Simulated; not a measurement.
BNH5: geometry relaxation

The run: geometry relaxation of BNH5, multiplicity 2. Method and program: B3LYP/def2-SVP, UKS.

Figures and captions count atoms from 1; the log counts them from 0 in places.

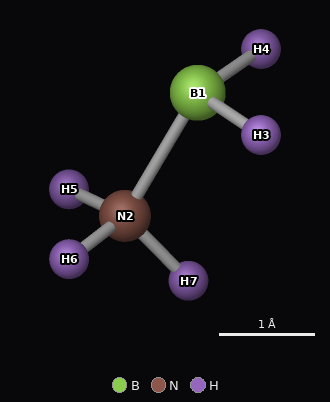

Figure 1. The starting structure (ball-and-stick view, seen at an oblique angle; atoms are numbered from 1 in the order of the input). Bond lengths as drawn: B–H 1.21 Å, B–N 1.64 Å and H–N 1.01 Å.

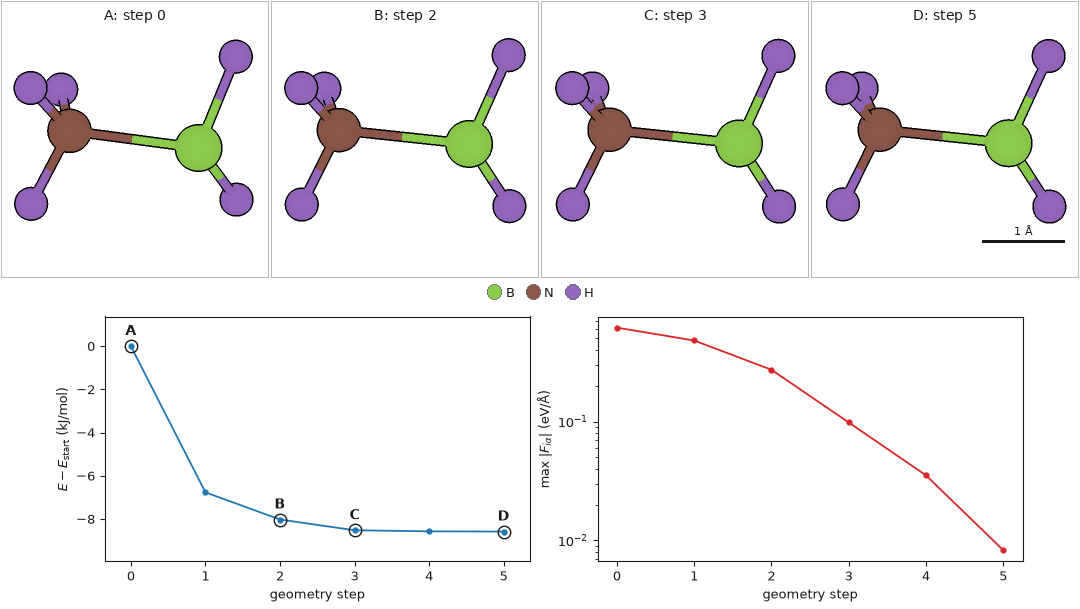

Figure 2. Frames of the relaxation (ball-and-stick view, seen at a tilt) above the curves, on which the letters mark them (the first geometry is step 0 here and step 1 in the log).

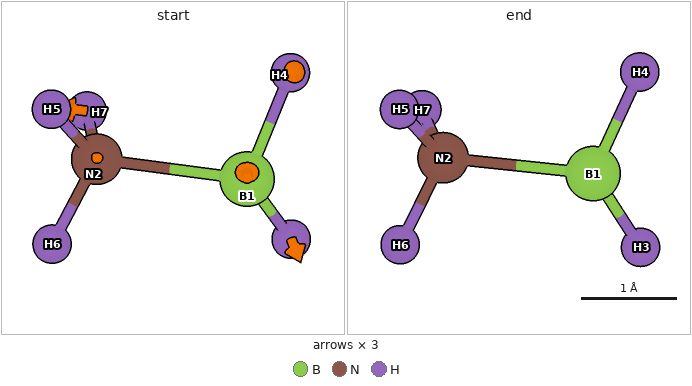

Figure 3. Before (left) and after (right) the relaxation, at one scale (ball-and-stick view, seen at a tilt). The orange arrows give the displacements, magnified 3 times. After 5 geometry steps the energy has fallen by 8.58 kJ/mol. The largest force component goes from 0.62 to 0.0083 eV/Å. The largest move after the best rigid fit is that of H7, 0.12 Å. Largest moves by element: H 0.12 Å, B 0.12 Å, N 0.03 Å. Among the contacts that change: B1–N2 1.639 → 1.616 Å, N2–H7 1.015 → 1.033 Å, N2–H5 1.015 → 1.023 Å. Among the angles that change: H3–B1–H4 113.3° → 123.6°, N2–B1–H3 105.3° → 110.4°, B1–N2–H7 110.9° → 114.7°. (Atoms are counted from 1 in the order of the input.)

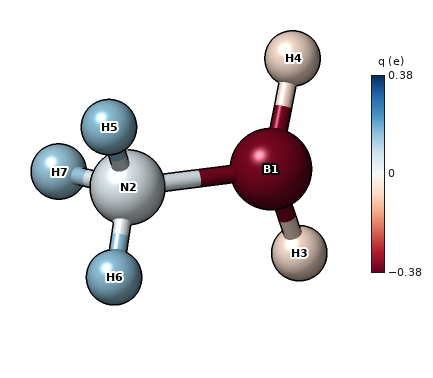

Figure 4. Mulliken charges, as the colour of each atom (ball-and-stick view, seen at a tilt; atoms are numbered from 1 in the order of the input). By element: B −0.36, N +0.04 and H −0.06 to +0.15 e.

The input that produced these results follows, with the program's output.

## Input file
```yaml
crystal:
  periodic: [false, false, false]
  atoms:
    - {symbol: B, position_ang: [-0.191300, 0.250800, -0.775400]}
    - {symbol: N, position_ang: [0.206500, -0.255100, 0.731700]}
    - {symbol: H, position_ang: [-0.078200, -0.728400, -1.481000]}
    - {symbol: H, position_ang: [-1.332600, 0.649700, -0.687200]}
    - {symbol: H, position_ang: [0.140800, 0.507000, 1.398700]}
    - {symbol: H, position_ang: [1.156600, -0.611300, 0.755300]}
    - {symbol: H, position_ang: [-0.414000, -0.996500, 1.040500]}
basis:
  gaussian:
    orbitals: def2-SVP
total_charge: 0
magnetization:
  spin_polarized: true
  initial_magnetization: 1
hamiltonian:
  xc: {name: B3LYP}
relax: {}
```

Launched with:
```bash
dft run job.yaml --threads 1 --pin off --max-ram 3480MiB --events-out events.jsonl --progress --plain --runs-dir runs
```

## Log
```
The last accepted step is kept in runs//last_step.txt (removed where the run ends without a failure and the disk answers)
Functional definition: B3LYP
  name "B3LYP"
  parameter a0 = 0.2
  parameter ax = 0.72
  parameter ac = 0.81
  exchange = (1 - a0 - ax)*slater_x + ax*b88_x + a0*exact_x
  correlation = (1 - ac)*vwn_rpa_c + ac*lyp_c
595 factors; integrals over basis functions are off by at most 3.7e-4 eV
mean field evaluation 1: about -2240.1490 eV, gradient 3.0e1 eV
mean field evaluation 2: about -2238.5150 eV, gradient 3.7e1 eV
mean field evaluation 4: about -2244.4675 eV, gradient 8.9e-1 eV
mean field evaluation 8: about -2244.4928 eV, gradient 1.2e-2 eV
mean field -2244.49279378 eV, -82.4835887997 hartree, gradient 3.6e-5 eV, S^2 0.751706; 0 other end points of the search recorded, 0 dependent functions left out
the calculation of the forces begins
reference -2244.49300400 eV, -82.4835965251 hartree; 9, 8 occupied and 44, 45 virtual orbitals, 595 factors
relax step   1: F+E_penalty+E_count = -2244.49279378 eV  Δ(F+E_penalty+E_count) = +0.000e0 eV  max|allowed force component| = 6.171e-1 eV/Å  Δτ_max = 0.0000 Å  (25 SCF iters, accepted)
these checks for a lower state are left out or cut short: starts, cluster_reference, orbital_swaps, neighbouring_geometries, increment
595 factors; integrals over basis functions are off by at most 4.0e-4 eV
mean field evaluation 16: about -2244.4823 eV, gradient 2.6e0 eV
mean field -2244.56289089 eV, -82.4861648207 hartree, gradient 1.7e-5 eV, S^2 0.752166; 0 other end points of the search recorded, 0 dependent functions left out
the calculation of the forces begins
reference -2244.56309708 eV, -82.4861723981 hartree; 9, 8 occupied and 44, 45 virtual orbitals, 595 factors
relax step   2: F+E_penalty+E_count = -2244.56289089 eV  Δ(F+E_penalty+E_count) = -7.010e-2 eV  max|allowed force component| = 4.810e-1 eV/Å  Δτ_max = 0.0907 Å  (28 SCF iters, accepted)
these checks for a lower state are left out or cut short: starts, cluster_reference, orbital_swaps, neighbouring_geometries, increment
595 factors; integrals over basis functions are off by at most 4.0e-4 eV
mean field -2244.57591946 eV, -82.4866436120 hartree, gradient 1.7e-5 eV, S^2 0.752204; 0 other end points of the search recorded, 0 dependent functions left out
the calculation of the forces begins
reference -2244.57612468 eV, -82.4866511535 hartree; 9, 8 occupied and 44, 45 virtual orbitals, 595 factors
relax step   3: F+E_penalty+E_count = -2244.57591946 eV  Δ(F+E_penalty+E_count) = -1.303e-2 eV  max|allowed force component| = 2.729e-1 eV/Å  Δτ_max = 0.0208 Å  (31 SCF iters, accepted)
these checks for a lower state are left out or cut short: starts, cluster_reference, orbital_swaps, neighbouring_geometries, increment
595 factors; integrals over basis functions are off by at most 4.1e-4 eV
mean field evaluation 32: about -2244.5810 eV, gradient 8.8e-2 eV
mean field -2244.58108747 eV, -82.4868335329 hartree, gradient 1.7e-5 eV, S^2 0.752264; 0 other end points of the search recorded, 0 dependent functions left out
the calculation of the forces begins
reference -2244.58129159 eV, -82.4868410342 hartree; 9, 8 occupied and 44, 45 virtual orbitals, 595 factors
relax step   4: F+E_penalty+E_count = -2244.58108747 eV  Δ(F+E_penalty+E_count) = -5.168e-3 eV  max|allowed force component| = 9.839e-2 eV/Å  Δτ_max = 0.0249 Å  (30 SCF iters, accepted)
these checks for a lower state are left out or cut short: starts, cluster_reference, orbital_swaps, neighbouring_geometries, increment
595 factors; integrals over basis functions are off by at most 4.1e-4 eV
mean field -2244.58159535 eV, -82.4868521971 hartree, gradient 2.3e-5 eV, S^2 0.752294; 0 other end points of the search recorded, 0 dependent functions left out
the calculation of the forces begins
reference -2244.58179927 eV, -82.4868596911 hartree; 9, 8 occupied and 44, 45 virtual orbitals, 595 factors
relax step   5: F+E_penalty+E_count = -2244.58159535 eV  Δ(F+E_penalty+E_count) = -5.079e-4 eV  max|allowed force component| = 3.531e-2 eV/Å  Δτ_max = 0.0117 Å  (25 SCF iters, accepted)
these checks for a lower state are left out or cut short: starts, cluster_reference, orbital_swaps, neighbouring_geometries, increment
595 factors; integrals over basis functions are off by at most 4.1e-4 eV
mean field -2244.58170126 eV, -82.4868560892 hartree, gradient 1.4e-5 eV, S^2 0.752296; 0 other end points of the search recorded, 0 dependent functions left out
the calculation of the forces begins
reference -2244.58190509 eV, -82.4868635797 hartree; 9, 8 occupied and 44, 45 virtual orbitals, 595 factors
relax step   6: F+E_penalty+E_count = -2244.58170126 eV  Δ(F+E_penalty+E_count) = -1.059e-4 eV  max|allowed force component| = 8.288e-3 eV/Å  Δτ_max = 0.0026 Å  (23 SCF iters, accepted)
595 factors; integrals over basis functions are off by at most 4.1e-4 eV
mean field evaluation 64: about -2244.5817 eV, gradient 3.8e-5 eV
mean field -2244.58170126 eV, -82.4868560892 hartree, gradient 1.4e-5 eV, S^2 0.752296; 1 other end points of the search recorded, 0 dependent functions left out
the calculation of the forces begins
reference -2244.58190509 eV, -82.4868635797 hartree; 9, 8 occupied and 44, 45 virtual orbitals, 595 factors
Total energy: -2244.58190509 eV, -82.4868635797 hartree
Atom 0 at    -0.267760     0.167043    -0.751045 Å, force     0.001505     0.002139    -0.001211 eV/Å
Atom 1 at     0.185373    -0.276294     0.735029 Å, force     0.002672     0.004053    -0.002888 eV/Å
Atom 2 at    -0.008951    -0.705157    -1.550035 Å, force    -0.000578    -0.000204     0.001301 eV/Å
Atom 3 at    -1.329810     0.747369    -0.713948 Å, force     0.000370    -0.001193     0.000720 eV/Å
Atom 4 at     0.135914     0.517879     1.377764 Å, force     0.000730     0.002549    -0.000247 eV/Å
Atom 5 at     1.154747    -0.602751     0.732774 Å, force     0.002199     0.000945    -0.001148 eV/Å
Atom 6 at    -0.381713    -1.031889     1.152061 Å, force    -0.006899    -0.008288     0.003473 eV/Å
Dipole moment:     0.299779    -0.371145     1.118378 e Å
```

## Trajectory as extended XYZ (Å, eV, eV/Å), 6 frames, from step=1 to step=6
```
7
Properties=species:S:1:pos:R:3:forces:R:3 step=1 energy=-2244.49279
B    -0.1913    0.2508   -0.7754   -0.4977  -0.6171   0.2837
N     0.2065   -0.2551    0.7317    0.1874   0.4405  -0.4760
H    -0.0782   -0.7284   -1.4810    0.3258   0.0463  -0.2753
H    -1.3326    0.6497   -0.6872   -0.0189   0.4252  -0.0574
H     0.1408    0.5070    1.3987   -0.0093   0.2230   0.2628
H     1.1566   -0.6113    0.7553    0.3110  -0.1302   0.0582
H    -0.4140   -0.9965    1.0405   -0.2982  -0.3877   0.2040
7
Properties=species:S:1:pos:R:3:forces:R:3 step=2 energy=-2244.56289
B    -0.2519    0.1856   -0.7580   -0.1858  -0.1121  -0.0980
N     0.2064   -0.2666    0.7515   -0.1908   0.1021  -0.4810
H    -0.0361   -0.7191   -1.5582    0.0496   0.2018   0.2751
H    -1.3522    0.7273   -0.7253    0.3158  -0.0902   0.1071
H     0.1480    0.5146    1.4062   -0.0184   0.0523   0.0275
H     1.1684   -0.6084    0.7600    0.0525  -0.0257  -0.0180
H    -0.3949   -1.0172    1.1064   -0.0229  -0.1283   0.1873
7
Properties=species:S:1:pos:R:3:forces:R:3 step=3 energy=-2244.57592
B    -0.2586    0.1804   -0.7597   -0.0754  -0.0936   0.0442
N     0.1965   -0.2706    0.7427   -0.0949   0.0704  -0.2729
H    -0.0180   -0.7189   -1.5480   -0.0154   0.1400   0.1168
H    -1.3428    0.7372   -0.7095    0.1715  -0.0650  -0.0012
H     0.1415    0.5181    1.3911   -0.0066  -0.0082   0.0081
H     1.1625   -0.6056    0.7446   -0.0046  -0.0102   0.0067
H    -0.3932   -1.0243    1.1213    0.0254  -0.0334   0.0983
7
Properties=species:S:1:pos:R:3:forces:R:3 step=4 energy=-2244.58109
B    -0.2664    0.1710   -0.7558    0.0327  -0.0269   0.0984
N     0.1876   -0.2755    0.7372   -0.0284   0.0283  -0.0938
H    -0.0091   -0.7090   -1.5464   -0.0090   0.0057  -0.0191
H    -1.3315    0.7447   -0.7095   -0.0064   0.0031  -0.0207
H     0.1367    0.5192    1.3794    0.0009  -0.0203   0.0028
H     1.1567   -0.6031    0.7335   -0.0155  -0.0021   0.0132
H    -0.3862   -1.0311    1.1441    0.0257   0.0122   0.0192
7
Properties=species:S:1:pos:R:3:forces:R:3 step=5 energy=-2244.58160
B    -0.2683    0.1679   -0.7534    0.0132  -0.0083   0.0353
N     0.1855   -0.2762    0.7350    0.0030   0.0036  -0.0017
H    -0.0096   -0.7048   -1.5515    0.0008  -0.0028  -0.0002
H    -1.3305    0.7476   -0.7155   -0.0022   0.0006   0.0018
H     0.1361    0.5170    1.3793    0.0030   0.0064  -0.0138
H     1.1548   -0.6035    0.7345   -0.0008   0.0104  -0.0115
H    -0.3802   -1.0317    1.1542   -0.0170  -0.0098  -0.0100
7
Properties=species:S:1:pos:R:3:forces:R:3 step=6 energy=-2244.58170
B    -0.2678    0.1670   -0.7510    0.0015   0.0021  -0.0012
N     0.1854   -0.2763    0.7350    0.0027   0.0041  -0.0029
H    -0.0090   -0.7052   -1.5500   -0.0006  -0.0002   0.0013
H    -1.3298    0.7474   -0.7139    0.0004  -0.0012   0.0007
H     0.1359    0.5179    1.3778    0.0007   0.0025  -0.0002
H     1.1547   -0.6028    0.7328    0.0022   0.0009  -0.0011
H    -0.3817   -1.0319    1.1521   -0.0069  -0.0083   0.0035
```

## Summary

- outcome: converged
- total energy: −82.486864 hartree
- basis functions: 53
- largest force: 0.011 eV/Å
- ⟨S²⟩: 0.752
- SCF solution under orbital rotations: stable
- dipole moment: 5.84 D
- hardware: 1 thread of Arm Neoverse V2, 24 GiB of memory available, shared host
- wall time: 9.6 s
- peak memory: 0.12 GiB
